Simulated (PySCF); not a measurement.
```xyz
24
charge 0, multiplicity 1
C     1.3745    2.0837    0.1401
C     0.1793    1.2352   -0.2663
C    -0.9214    1.2277    0.7960
C    -2.1157    0.3760    0.3794
C    -1.6898   -1.0473    0.0354
C    -0.6002   -1.0522   -1.0301
C     0.5885   -0.1902   -0.6279
O     1.2187   -0.7575    0.5397
C     2.1385   -1.6955    0.3469
O     2.4992   -2.1251   -0.7117
H     1.8394    1.6863    1.0550
H     2.1425    2.1002   -0.6491
H     1.0711    3.1229    0.3381
H    -0.2487    1.6562   -1.1952
H    -1.2381    2.2631    1.0027
H    -0.4977    0.8358    1.7371
H    -2.8751    0.3677    1.1777
H    -2.5987    0.8341   -0.5030
H    -2.5531   -1.6408   -0.3047
H    -1.3070   -1.5430    0.9438
H    -0.9968   -0.6490   -1.9779
H    -0.2485   -2.0722   -1.2484
H     1.3361   -0.1844   -1.4361
H     2.5331   -2.0266    1.3312
```

What structure does this define?

The molecule is C8H14O2. SMILES: `C[C@@H]1CCCC[C@@H]1OC=O`. Independent rings (smallest set): 1 of 6 members. Among its groups: ester. The point group is C1. Coordination: 7 C tetrahedral; 1 O bent; 1 C trigonal planar.

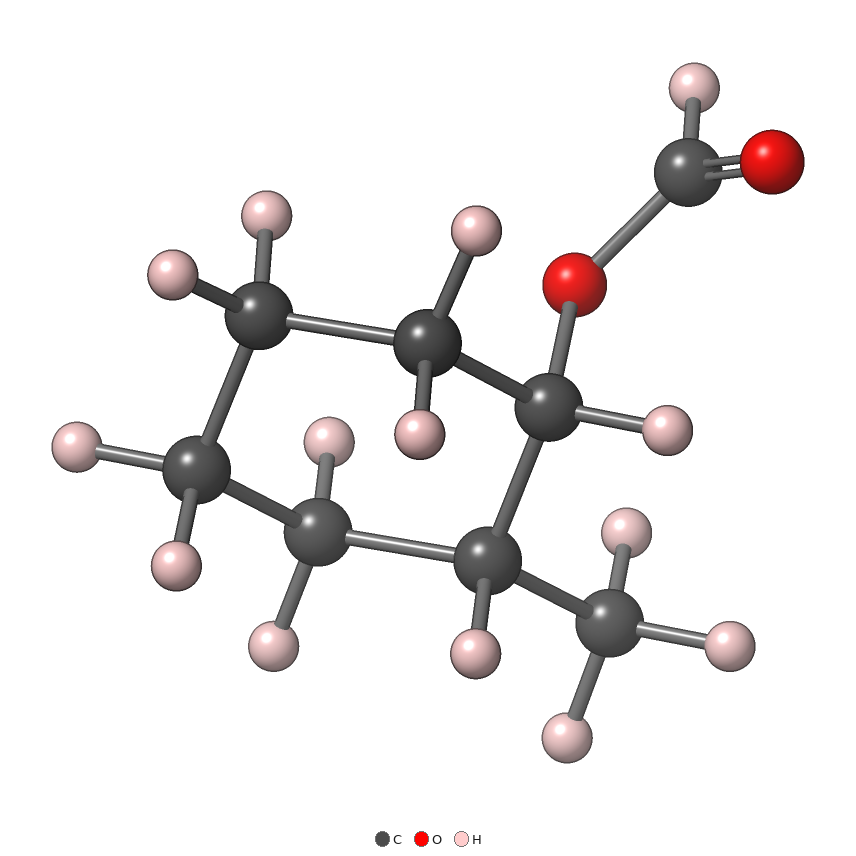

Figure drawn from computed geometries.

Run time: the PBE0/pcSseg-1 NMR shielding run behind this (24 atoms in its input) needed 88 s (wall time) on one thread (processor not recorded).
